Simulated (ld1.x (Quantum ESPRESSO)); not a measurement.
# A PAW potential for fluorine, from input to tests, part 2 of 2

Do these settings give a usable potential? It is generated, then checked for transferability, scattering, ghosts and hardness.

ld1.x (Quantum ESPRESSO) 7.5; PBE, scalar-relativistic. Earlier steps stand in the parts before.

## 3. Transferability test

F.test.in

```
 &input
   title='F', zed=9., rel=1, dft='PBE', iswitch=2,
   config='[He] 2s2 2p4'
 /
 &test
   file_pseudo='F.UPF', nconf=8,
   configts(1)='2s2 2p4',
   configts(2)='2s2 2p5',
   configts(3)='2s2 2p3',
   configts(4)='2s2 2p2',
   configts(5)='2s2 2p5.3',
   configts(6)='2s1 2p6',
   configts(7)='2s2 2p4.5',
   configts(8)='2s1 2p5'
 /
```

Launch:

```
$ ld1.x < F.test.in > F.test.out
```

F.test.out, the pseudopotential blocks, each with the warnings that came before it:

```text
     ---------------------- Testing the pseudopotential ----------------------

     F
     scalar relativistic calculation

     atomic number is  9.00   valence charge is  7.00
     dft =SLA  PW   PBX  PBC   lsd =0 sic =0 latt =0  beta=0.20 tr2=1.0E-14
     mesh =1105 r(mesh) =  99.76081 xmin = -7.00 dx = 0.01250

     n l     nl             e AE (Ry)        e PS (Ry)    De AE-PS (Ry)
     1 0     2S   1( 2.00)       -3.48292       -3.48297        0.00005
     2 1     2P   1( 4.00)       -2.08065       -2.08066        0.00001

     eps = 1.9E-16  iter =  4

     Etot =    -198.064175 Ry,     -99.032087 Ha,   -2694.800379 eV
     Etotps =   -57.652241 Ry,     -28.826121 Ha,    -784.398705 eV

     Ekin =      49.004144 Ry,      24.502072 Ha,     666.735341 eV
     Encl =    -121.153115 Ry,     -60.576557 Ha,   -1648.372099 eV
     Ehrt =      33.911883 Ry,      16.955942 Ha,     461.394674 eV
     Ecxc =     -19.415154 Ry,      -9.707577 Ha,    -264.156622 eV
     (Ecc =      -0.099080 Ry,      -0.049540 Ha,      -1.348053 eV)

     ---------------------- End of pseudopotential test ----------------------

     ---------------------- Testing the pseudopotential ----------------------

     F
     scalar relativistic calculation

     atomic number is  9.00   valence charge is  7.00
     dft =SLA  PW   PBX  PBC   lsd =0 sic =0 latt =0  beta=0.20 tr2=1.0E-14
     mesh =1105 r(mesh) =  99.76081 xmin = -7.00 dx = 0.01250

     n l     nl             e AE (Ry)        e PS (Ry)    De AE-PS (Ry)
     1 0     2S   1( 2.00)       -2.19758       -2.19871        0.00113
     2 1     2P   1( 5.00)       -0.81670       -0.81903        0.00233

     eps = 8.0E-15  iter = 22

     Etot =    -199.489330 Ry,     -99.744665 Ha,   -2714.190600 eV
     Etotps =   -59.078583 Ry,     -29.539291 Ha,    -803.805065 eV
     dEtot_ae =      -1.425155 Ry
     dEtot_ps =      -1.426341 Ry,   Delta E=       0.001186 Ry

     Ekin =      50.263666 Ry,      25.131833 Ha,     683.872019 eV
     Encl =    -131.367212 Ry,     -65.683606 Ha,   -1787.341979 eV
     Ehrt =      42.451031 Ry,      21.225516 Ha,     577.575706 eV
     Ecxc =     -20.426068 Ry,     -10.213034 Ha,    -277.910811 eV
     (Ecc =      -0.099080 Ry,      -0.049540 Ha,      -1.348053 eV)

     ---------------------- End of pseudopotential test ----------------------

     ---------------------- Testing the pseudopotential ----------------------

     F
     scalar relativistic calculation

     atomic number is  9.00   valence charge is  7.00
     dft =SLA  PW   PBX  PBC   lsd =0 sic =0 latt =0  beta=0.20 tr2=1.0E-14
     mesh =1105 r(mesh) =  99.76081 xmin = -7.00 dx = 0.01250

     n l     nl             e AE (Ry)        e PS (Ry)    De AE-PS (Ry)
     1 0     2S   1( 2.00)       -4.99731       -4.99737        0.00005
     2 1     2P   1( 3.00)       -3.60167       -3.59922       -0.00245

     eps = 4.8E-15  iter = 20

     Etot =    -195.242940 Ry,     -97.621470 Ha,   -2656.415526 eV
     Etotps =   -54.832140 Ry,     -27.416070 Ha,    -746.029269 eV
     dEtot_ae =       2.821235 Ry
     dEtot_ps =       2.820102 Ry,   Delta E=       0.001133 Ry

     Ekin =      46.203022 Ry,      23.101511 Ha,     628.624134 eV
     Encl =    -108.082659 Ry,     -54.041329 Ha,   -1470.539490 eV
     Ehrt =      25.217296 Ry,      12.608648 Ha,     343.098796 eV
     Ecxc =     -18.169799 Ry,      -9.084899 Ha,    -247.212709 eV
     (Ecc =      -0.099080 Ry,      -0.049540 Ha,      -1.348053 eV)

     ---------------------- End of pseudopotential test ----------------------

     ---------------------- Testing the pseudopotential ----------------------

     F
     scalar relativistic calculation

     atomic number is  9.00   valence charge is  7.00
     dft =SLA  PW   PBX  PBC   lsd =0 sic =0 latt =0  beta=0.20 tr2=1.0E-14
     mesh =1105 r(mesh) =  99.76081 xmin = -7.00 dx = 0.01250

     n l     nl             e AE (Ry)        e PS (Ry)    De AE-PS (Ry)
     1 0     2S   1( 2.00)       -6.70364       -6.70407        0.00043
     2 1     2P   1( 2.00)       -5.34782       -5.34178       -0.00604  !

     eps = 5.7E-15  iter = 16

     Etot =    -190.786158 Ry,     -95.393079 Ha,   -2595.777923 eV
     Etotps =   -50.379199 Ry,     -25.189599 Ha,    -685.443918 eV
     dEtot_ae =       7.278016 Ry
     dEtot_ps =       7.273043 Ry,   Delta E=       0.004974 Ry

     Ekin =      41.752979 Ry,      20.876490 Ha,     568.078226 eV
     Encl =     -92.442889 Ry,     -46.221445 Ha,   -1257.749579 eV
     Ehrt =      17.061783 Ry,       8.530891 Ha,     232.137381 eV
     Ecxc =     -16.751072 Ry,      -8.375536 Ha,    -227.909946 eV
     (Ecc =      -0.099080 Ry,      -0.049540 Ha,      -1.348053 eV)

     ---------------------- End of pseudopotential test ----------------------

     Warning: convergence not achieved
     Warning: n=1, l=0 expected 0 nodes, found 1
     ---------------------- Testing the pseudopotential ----------------------

     F
     scalar relativistic calculation

     atomic number is  9.00   valence charge is  7.00
     dft =SLA  PW   PBX  PBC   lsd =0 sic =0 latt =0  beta=0.20 tr2=1.0E-14
     mesh =1105 r(mesh) =  99.76081 xmin = -7.00 dx = 0.01250

     n l     nl             e AE (Ry)        e PS (Ry)    De AE-PS (Ry)
     1 0     2S   1( 2.00)       -1.86725       -1.86915        0.00190
     2 1     2P   1( 5.30)       -0.49676       -0.49982        0.00306

     eps = 9.7E-07  iter =201

     Etot =    -199.685554 Ry,     -99.842777 Ha,   -2716.860368 eV
     Etotps =   -59.274086 Ry,     -29.637043 Ha,    -806.465026 eV
     dEtot_ae =      -1.621379 Ry
     dEtot_ps =      -1.621845 Ry,   Delta E=       0.000465 Ry

     Ekin =      50.328068 Ry,      25.164034 Ha,     684.748245 eV
     Encl =    -133.765954 Ry,     -66.882977 Ha,   -1819.978524 eV
     Ehrt =      44.834762 Ry,      22.417381 Ha,     610.008013 eV
     Ecxc =     -20.670962 Ry,     -10.335481 Ha,    -281.242761 eV
     (Ecc =      -0.099080 Ry,      -0.049540 Ha,      -1.348053 eV)

     ---------------------- End of pseudopotential test ----------------------

     ---------------------- Testing the pseudopotential ----------------------

     F
     scalar relativistic calculation

     atomic number is  9.00   valence charge is  7.00
     dft =SLA  PW   PBX  PBC   lsd =0 sic =0 latt =0  beta=0.20 tr2=1.0E-14
     mesh =1105 r(mesh) =  99.76081 xmin = -7.00 dx = 0.01250

     n l     nl             e AE (Ry)        e PS (Ry)    De AE-PS (Ry)
     1 0     2S   1( 1.00)       -2.23280       -2.23333        0.00052
     2 1     2P   1( 6.00)       -0.84819       -0.84995        0.00176

     eps = 3.0E-16  iter = 18

     Etot =    -198.106554 Ry,     -99.053277 Ha,   -2695.376983 eV
     Etotps =   -57.697018 Ry,     -28.848509 Ha,    -785.007916 eV
     dEtot_ae =      -0.042380 Ry
     dEtot_ps =      -0.044776 Ry,   Delta E=       0.002397 Ry

     Ekin =      48.836114 Ry,      24.418057 Ha,     664.449186 eV
     Encl =    -128.463683 Ry,     -64.231842 Ha,   -1747.837453 eV
     Ehrt =      42.201121 Ry,      21.100560 Ha,     574.175501 eV
     Ecxc =     -20.270570 Ry,     -10.135285 Ha,    -275.795151 eV
     (Ecc =      -0.099080 Ry,      -0.049540 Ha,      -1.348053 eV)

     ---------------------- End of pseudopotential test ----------------------

     ---------------------- Testing the pseudopotential ----------------------

     F
     scalar relativistic calculation

     atomic number is  9.00   valence charge is  7.00
     dft =SLA  PW   PBX  PBC   lsd =0 sic =0 latt =0  beta=0.20 tr2=1.0E-14
     mesh =1105 r(mesh) =  99.76081 xmin = -7.00 dx = 0.01250

     n l     nl             e AE (Ry)        e PS (Ry)    De AE-PS (Ry)
     1 0     2S   1( 2.00)       -2.80814       -2.80859        0.00045
     2 1     2P   1( 4.50)       -1.41356       -1.41476        0.00120

     eps = 7.9E-15  iter = 17

     Etot =    -198.934914 Ry,     -99.467457 Ha,   -2706.647396 eV
     Etotps =   -58.523303 Ry,     -29.261651 Ha,    -796.250095 eV
     dEtot_ae =      -0.870740 Ry
     dEtot_ps =      -0.871061 Ry,   Delta E=       0.000321 Ry

     Ekin =      49.819265 Ry,      24.909632 Ha,     677.825628 eV
     Encl =    -126.642493 Ry,     -63.321247 Ha,   -1723.058903 eV
     Ehrt =      38.254363 Ry,      19.127181 Ha,     520.477119 eV
     Ecxc =     -19.954436 Ry,      -9.977218 Ha,    -271.493938 eV
     (Ecc =      -0.099080 Ry,      -0.049540 Ha,      -1.348053 eV)

     ---------------------- End of pseudopotential test ----------------------

     ---------------------- Testing the pseudopotential ----------------------

     F
     scalar relativistic calculation

     atomic number is  9.00   valence charge is  7.00
     dft =SLA  PW   PBX  PBC   lsd =0 sic =0 latt =0  beta=0.20 tr2=1.0E-14
     mesh =1105 r(mesh) =  99.76081 xmin = -7.00 dx = 0.01250

     n l     nl             e AE (Ry)        e PS (Ry)    De AE-PS (Ry)
     1 0     2S   1( 1.00)       -3.49542       -3.49553        0.00011
     2 1     2P   1( 5.00)       -2.08974       -2.09119        0.00145

     eps = 7.0E-15  iter = 29

     Etot =    -196.660171 Ry,     -98.330085 Ha,   -2675.697933 eV
     Etotps =   -56.248907 Ry,     -28.124454 Ha,    -765.305374 eV
     dEtot_ae =       1.404004 Ry
     dEtot_ps =       1.403334 Ry,   Delta E=       0.000670 Ry

     Ekin =      47.451052 Ry,      23.725526 Ha,     645.604446 eV
     Encl =    -118.248312 Ry,     -59.124156 Ha,   -1608.850247 eV
     Ehrt =      33.827196 Ry,      16.913598 Ha,     460.242454 eV
     Ecxc =     -19.278843 Ry,      -9.639422 Ha,    -262.302027 eV
     (Ecc =      -0.099080 Ry,      -0.049540 Ha,      -1.348053 eV)

     ---------------------- End of pseudopotential test ----------------------
```

1 test gave no usable energy difference (2s2 2p5.3).

Excitation and ionisation energies from 2s2 2p4, with the error of the potential.

| valence configuration | charge | ΔE all-electron (eV) | error AE − PS (meV) |
| --- | --- | --- | --- |
| 2s2 2p5 | 0 | -19.390 | +16 |
| 2s2 2p3 | +2 | 38.385 | +15 |
| 2s2 2p2 | +3 | 99.022 | +68 |
| 2s1 2p6 | 0 | -0.577 | +33 |
| 2s2 2p4.5 | +0.5 | -11.847 | +4.4 |
| 2s1 2p5 | +1 | 19.102 | +9.1 |

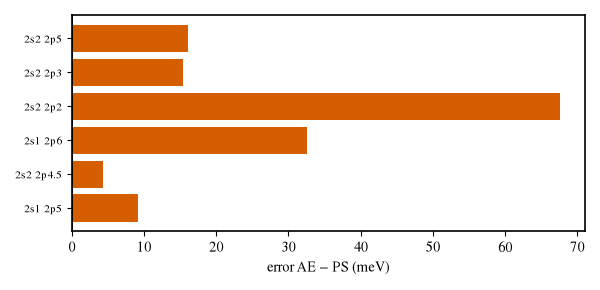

Error of the potential in each test configuration.

## 4. Does it scatter like the atom?

Taken from the files of the generation run. The phase is arctan(r·u′/u) with u = r·R, unwrapped, with energies in Ry. A pole is an energy at which the radial function vanishes at the test radius. The pseudo phase is shifted by a multiple of π to meet the all-electron one at the reference energy. Levels narrower than the energy grid can be missing from the poles. The last column is the largest difference on the grid between −1 and +1 Ry.

```tsv
channel	radius (bohr)	reference (Ry)	poles AE	poles PS	window around the reference with phases within 0.05 rad (Ry)	largest difference near zero (rad)
s	1.54	-3.48	-2.40	-2.40	below 3.8	0.003
p	1.54	-2.08	-1.06	-1.06	the whole range	0.000
```

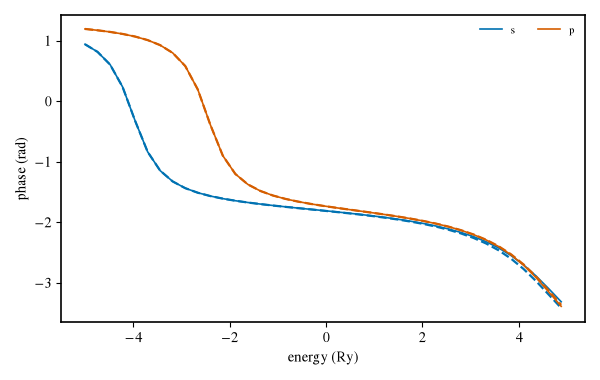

All-electron (solid) and pseudo (dashed) phases against energy.

## 5. Plane-wave convergence, by spherical Bessel functions

This step uses the generator's waves and projectors in a separate script. Basis: spherical Bessel functions vanishing at 20 bohr, q² up to the cutoff; potential fixed at the reference.

All-electron valence levels (Ry): 2s -3.4829, 2p -2.0806. The lowest levels of each channel (Ry) by cutoff; the last column sums, over occupied levels, occupation times the distance from the level at 400 Ry. A positive value at high cutoff is not a bound level.

| cutoff (Ry) | s #1 | p #1 | d #1 | f #1 | Σ f·Δε (mRy) |
| --- | --- | --- | --- | --- | --- |
| 8 | -3.2542 | -1.2277 | -0.1254 | -0.0414 | 3869.1 |
| 12 | -3.4125 | -1.6119 | -0.1256 | -0.0414 | 2015.9 |
| 18 | -3.4559 | -1.9195 | -0.1257 | -0.0414 | 698.8 |
| 25 | -3.4575 | -2.0436 | -0.1258 | -0.0414 | 199.1 |
| 35 | -3.4623 | -2.0780 | -0.1258 | -0.0414 | 52.2 |
| 50 | -3.4753 | -2.0802 | -0.1258 | -0.0414 | 17.0 |
| 60 | -3.4795 | -2.0804 | -0.1258 | -0.0414 | 8.0 |
| 80 | -3.4823 | -2.0806 | -0.1258 | -0.0414 | 1.5 |
| 100 | -3.4825 | -2.0806 | -0.1258 | -0.0414 | 1.0 |
| 120 | -3.4826 | -2.0806 | -0.1258 | -0.0414 | 0.8 |
| 400 | -3.4829 | -2.0807 | -0.1258 | -0.0414 | 0.0 |

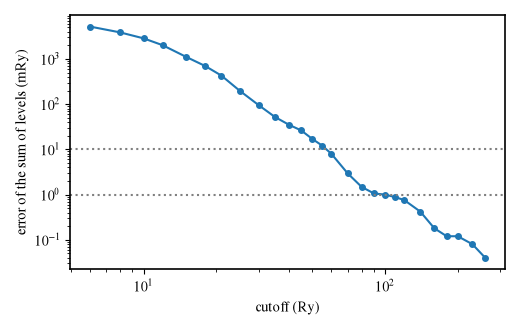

Occupation-weighted error of the valence levels against the cutoff; the dotted lines mark 10 and 1 mRy.

The sum stays within 10 mRy from 60 Ry and within 1 mRy from 100 Ry. The sum leaves out empty levels, which can need more. Ghost test: no level below the all-electron spectrum of its channel (s, p, d, f tested).

## 6. What came out

The summary covers parts 1 to 2.

| quantity | value |
| --- | --- |
| cutoffs for 10 and 1 mRy, occupied levels | 60 Ry and 100 Ry |
| bound ghosts | none found |
| largest test error (AE − PS) | +68 meV, for 2s2 2p2 (1 test unsolved) |
| largest phase difference near zero energy, channels read | 0.003 rad |
| lowest eigenvalue of the overlap (Bessel basis) | 0.507 (s) |

In words: The worst unpolarised test, 2s2 2p2, is off by 68 meV on 99.0 eV; by total energies transferability rates as fair where solved. That test lies far up in energy; among those under 40 eV, nearer to bonding, the largest error is 33 meV. Of the tests 1 gave no usable energy difference, which is a warning in itself. The potential is of middling hardness: the looser tolerance needs 60 Ry. The slowest occupied level is 2s: taken alone it needs 80 Ry to come within 1 mRy, against 40 Ry for 2p. The Bessel-basis test finds no level below the valence levels. Near zero energy the phases of the channels with partial waves agree within 0.003 rad. These are tests on the free atom; a crystal test is still owed.

The run behind this took 2.9 s of wall time on one thread (processor not recorded).
